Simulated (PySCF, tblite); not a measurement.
# C₃H₁₄GeN₂Si₂: geometry, infrared bands and NMR shifts, part 2 of 2

tblite 0.8.0 and PySCF 2.14.0. Atoms count from 0. The steps go on from the part before.

### Step 4. NMR shieldings: PBE0/pcSseg-1

Job settings and geometry (Å):

```
{"job": {"kind": "nmr", "xc": "PBE0", "basis": "pcSseg-1"}, "charge": 0, "multiplicity": 1}
C     -1.558417    -2.770439     0.037014
C     -0.590886    -2.055895     0.589318
Si    -0.551300    -0.162880     0.654130
Si    -1.863837     0.770102    -0.984346
N     -1.576853     2.468049    -0.966541
N      1.095520     0.412428     0.531667
C      1.971068     0.147184     1.658450
Ge     1.989554     0.640117    -1.040872
H     -1.551535    -3.850587     0.015001
H     -2.413708    -2.296318    -0.419455
H      0.245725    -2.589095     1.029922
H     -0.903668     0.201026     2.046187
H     -1.680903     0.154847    -2.319916
H     -3.300817     0.657368    -0.709105
H     -0.631659     2.800723    -0.857507
H     -2.090493     3.077040    -1.582862
H      1.439985     0.322392     2.593467
H      2.341420    -0.883779     1.664441
H      2.838053     0.812422     1.620882
H      1.028704     1.028959    -2.113398
H      2.753608    -0.592845    -1.453593
H      3.000032     1.728565    -0.795302
```

With the program's defaults for keys left out, this is: GIAO PBE0/pcSseg-1 NMR shielding, non-relativistic, gas phase.

Output:

```text
coarse grid: 80632 points
cycle   1  E = -2887.0709963212  dE = -5.127e-02  |g| = 1.021e+00  |ddm| = 4.297e+00
cycle   2  E = -2886.9735848777  dE =  9.741e-02  |g| = 1.186e+00  |ddm| = 1.458e+00
cycle   3  E = -2887.1793016467  dE = -2.057e-01  |g| = 2.058e-01  |ddm| = 1.048e+00
cycle   4  E = -2887.1877370794  dE = -8.435e-03  |g| = 7.247e-02  |ddm| = 2.360e-01
cycle   5  E = -2887.1887071165  dE = -9.700e-04  |g| = 1.424e-02  |ddm| = 7.315e-02
cycle   6  E = -2887.1887478310  dE = -4.071e-05  |g| = 4.815e-03  |ddm| = 1.611e-02
cycle   7  E = -2887.1887522648  dE = -4.434e-06  |g| = 8.451e-04  |ddm| = 4.706e-03
final grid: 167712 points
cycle   8  E = -2887.1887612811  dE =  1.488e-07  |g| = 1.241e-03  |ddm| = 2.898e-03
cycle   9  E = -2887.1887605100  dE =  7.711e-07  |g| = 2.127e-03  |ddm| = 3.036e-03
cycle  10  E = -2887.1887616799  dE = -1.170e-06  |g| = 1.416e-04  |ddm| = 1.838e-03
cycle  11  E = -2887.1887616847  dE = -4.802e-09  |g| = 2.497e-05  |ddm| = 1.571e-04
cycle  12  E = -2887.1887616848  dE = -9.595e-11  |g| = 5.821e-06  |ddm| = 2.274e-05
converged SCF energy = -2887.1887616848

GIAO shielding tensors (ppm)
atom      isotropic    diamagn.    paramagn.     s11        s22        s33       span
  0 C       47.772     254.722    -206.950    -75.956     53.959    165.313    241.268
  1 C       41.433     265.663    -224.231    -81.704     29.029    176.973    258.677
  2 Si     364.422     884.367    -519.946    316.331    345.082    431.852    115.520
  3 Si     411.383     881.656    -470.274    362.536    389.616    481.997    119.461
  4 N      273.797     318.776     -44.979    241.280    260.915    319.195     77.916
  5 N      262.102     333.579     -71.477    244.763    263.912    277.630     32.867
  6 C      144.185     243.411     -99.227    118.875    126.360    187.318     68.443
  7 Ge    1456.148    2758.670   -1302.522   1320.870   1370.668   1676.906    356.036
  8 H       25.534      28.663      -3.129     22.355     24.774     29.472      7.116
  9 H       26.091      32.672      -6.581     22.516     24.896     30.860      8.344
 10 H       24.908      33.251      -8.343     21.397     24.126     29.201      7.803
 11 H       26.426      32.076      -5.651     23.575     24.843     30.859      7.284
 12 H       26.527      31.548      -5.021     23.747     24.744     31.089      7.342
 13 H       26.710      30.186      -3.476     22.899     25.542     31.690      8.791
 14 H       31.810      34.161      -2.351     22.693     30.371     42.365     19.672
 15 H       31.866      29.105       2.761     23.365     27.272     44.961     21.596
 16 H       28.683      29.767      -1.084     24.157     26.209     35.683     11.526
 17 H       28.524      29.881      -1.358     23.654     25.823     36.093     12.439
 18 H       28.800      29.241      -0.441     23.481     26.613     36.307     12.825
 19 H       27.094      31.788      -4.693     19.260     24.596     37.428     18.168
 20 H       27.129      30.583      -3.453     20.246     22.459     38.683     18.437
 21 H       27.401      30.479      -3.077     20.873     22.383     38.948     18.075
```

Wall time 2.3 min (1 thread of Arm Neoverse N1, shared host); peak memory 1.1 GiB.

The references, computed at this level on geometries of the same kind, shield at (ppm): 1H TMS 31.72, 13C TMS 186.9, 29Si TMS 349.2, 15N NH3 267.7, 73Ge GeMe4 1331. Their shielding less the atom's gives the shift. The references are single molecules in the gas phase, so shifts against H2O, NH3, PH3, H3PO4 or CFCl3 are not on the usual liquid scales and can be off by tens of ppm. Atoms listed in one row are averaged.

```
        atoms                               environment  σ (ppm)  δ (ppm)
           C1                                 alkene CH     41.4    145.5
           C0                      terminal =CH2 carbon     47.8    139.2
           C6                 methyl carbon bonded to N    144.2     42.7
          H10                  hydrogen on an alkene CH    24.91     6.81
           H8        hydrogen on a terminal =CH2 carbon    25.53     6.18
           H9        hydrogen on a terminal =CH2 carbon    26.09     5.63
          H11  hydrogen on a silicon bonded to C, N, Si    26.43     5.29
          H12     hydrogen on a silicon bonded to N, Si    26.53     5.19
          H13     hydrogen on a silicon bonded to N, Si    26.71     5.01
H19, H20, H21       hydrogen on a germanium bonded to N    27.21     4.51
H16, H17, H18   hydrogen on a methyl carbon bonded to N    28.67     3.05
     H14, H15       hydrogen on a nitrogen bonded to Si    31.84    -0.12
          Si2             silicon bonded to C, N, Si, H    364.4    -15.3
          Si3              silicon bonded to N, Si, 2 H    411.4    -62.2
           N5              nitrogen bonded to C, Ge, Si    262.1      5.6
           N4                nitrogen bonded to Si, 2 H    273.8     -6.1
          Ge7                germanium bonded to N, 3 H     1456     -125
```

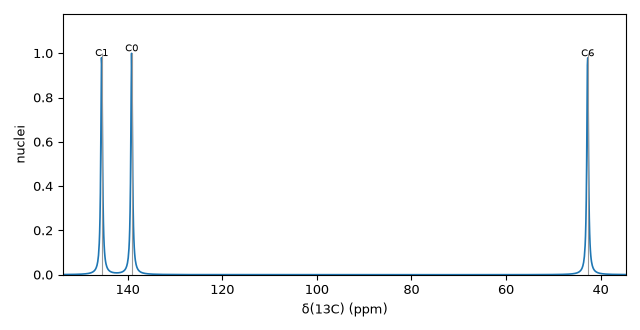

13C lines at the computed shifts, without couplings. Lines are broadened to a width of 0.41 ppm (Lorentzian).

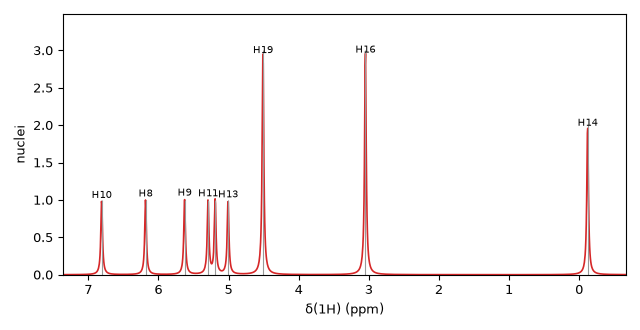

1H lines at the computed shifts, without couplings. Lines are broadened to a width of 0.03 ppm (Lorentzian).

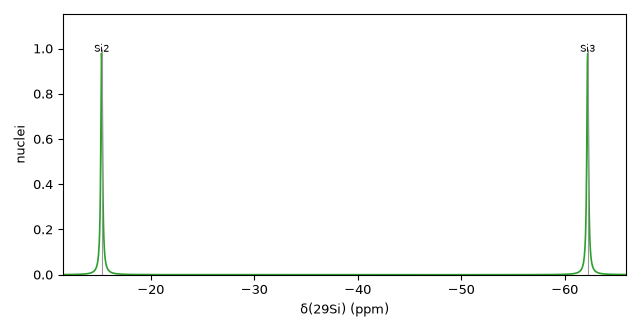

29Si lines at the computed shifts, without couplings. Lines are broadened to a width of 0.19 ppm (Lorentzian).

The run also stored atomic charges by several schemes (e):

```
atoms  Mulliken    IAO  Hirshfeld  ESP fit
   C0     -0.16  -0.28      -0.09    -0.34
   C1     -0.49  -0.43      -0.15    -0.27
  Si2      0.69   0.72       0.29     0.27
  Si3      0.40   0.59       0.27     0.58
   N4     -0.64  -0.83      -0.32    -1.04
   N5     -1.00  -0.72      -0.26    -0.27
   C6     -0.06  -0.30      -0.07    -0.43
  Ge7      0.41   0.60       0.34     0.32
```

Hirshfeld charges:

C0 -0.09; C1 -0.15; Si2 0.29; Si3 0.27; N4 -0.32; N5 -0.26; C6 -0.07; Ge7 0.34; H8 0.05; H9 0.04; H10 0.04; H11 -0.08; H12 -0.10; H13 -0.09; H14 0.11; H15 0.12; H16 0.04; H17 0.03; H18 0.04; H19 -0.06; H20 -0.08; H21 -0.07

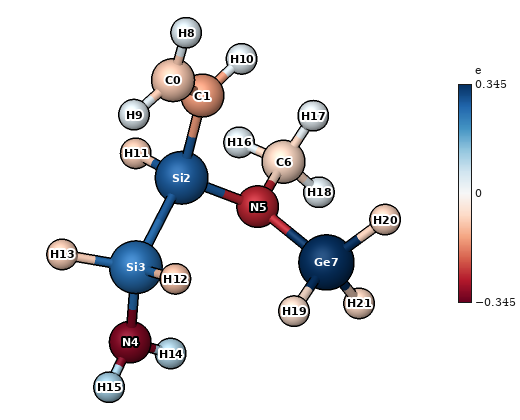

Hirshfeld charges, as colours on the atoms.

Mayer bond orders: C0–C1 2.00, C1–Si2 0.84, Si2–Si3 0.95, Si3–N4 1.02, Si2–N5 0.91, N5–C6 0.94, N5–Ge7 0.84.

The fields below are evaluated on a grid from the run's orbitals.

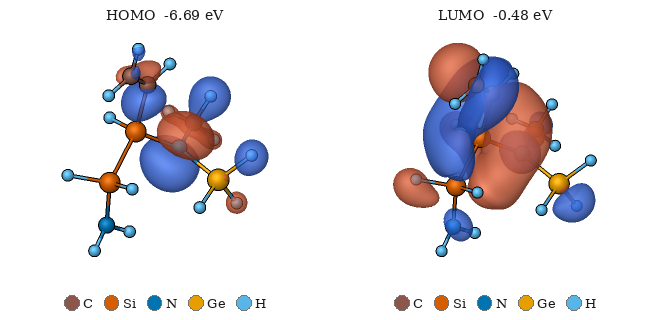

Frontier orbitals at PBE0/pcSseg-1; each surface holds 70 % of the orbital's density, blue and red mark the sign.

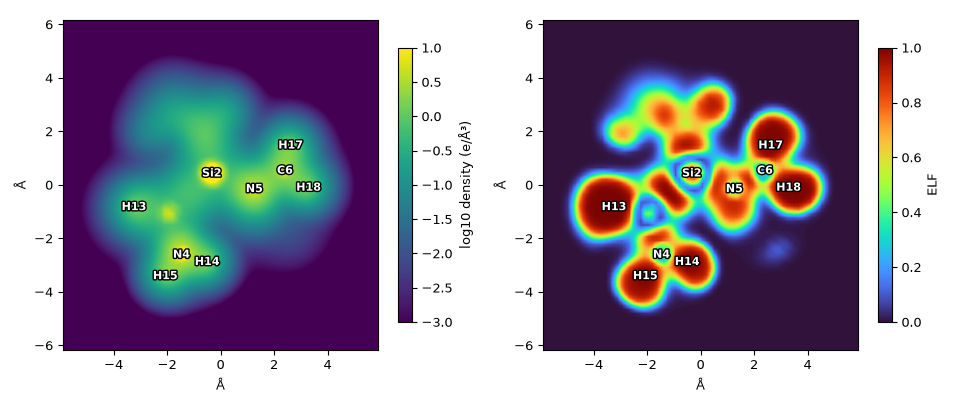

Density (left) and ELF (right) in a plane through or near 9 of the atoms.

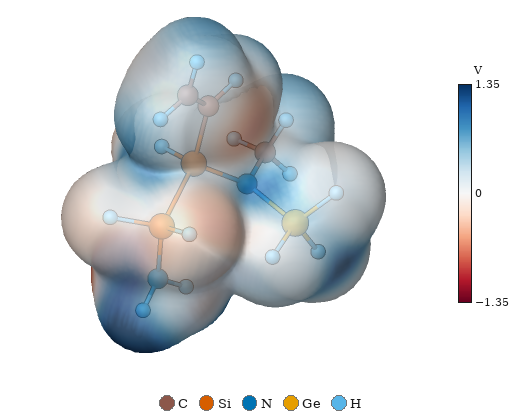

The potential that a unit positive charge feels on the 0.002 e/bohr³ surface, from -1.18 V near N4 to 1.35 V near H15.

### Step 5. What came out

What follows sums up all 2 parts.

| quantity | value |
| --- | --- |
| strongest single infrared mode (GFN2-xTB) | 2088 cm⁻¹, 754 km/mol |
| zero-point energy (GFN2-xTB) | 98.0 kcal/mol |
| 13C shifts against TMS (PBE0/pcSseg-1) | 145.5, 139.2, 42.7 ppm |
| 1H shifts against TMS (PBE0/pcSseg-1, means over atoms taken as alike) | 6.81, 6.18, 5.63, 5.29, 5.19, 5.01, 4.51, 3.05, -0.12 ppm |
| 29Si shifts against TMS (PBE0/pcSseg-1) | -15.3, -62.2 ppm |
| 15N shifts against NH3 (PBE0/pcSseg-1) | 5.6, -6.1 ppm |
| 73Ge shifts against GeMe4 (PBE0/pcSseg-1) | -125 ppm |
| surface potential, least and greatest | -1.18 V and 1.35 V |

Over 255 steps the energy fell by 0.616 eV; of the close pairs, C1–Si2 changed most, 1.816 to 1.895 Å. All 60 modes are real, so the xTB geometry is a minimum. The strongest single mode, at 2088 cm⁻¹, moves mainly H11. GFN2-xTB is a fitted tight-binding method: band positions and strengths are rough. Its intensities can rank the bands wrongly. The most deshielded carbon is C1 (alkene CH), at 145.5 ppm: the olefinic region. The most deshielded hydrogen is H10 (hydrogen on an alkene CH), at 6.81 ppm: olefinic region. At PBE0/pcSseg-1: The widest tensor belongs to Ge7: span 356 ppm, with a paramagnetic part of -1303 ppm. At PBE0/pcSseg-1, counted by nearest atom on the grid, the HOMO lies on N5 56 %; C1 7 %, the LUMO on C0, C1 about 16 % each; Si2 13 %. Spin-orbit coupling is left out, which matters for shieldings and couplings at and beside the heavy atoms.
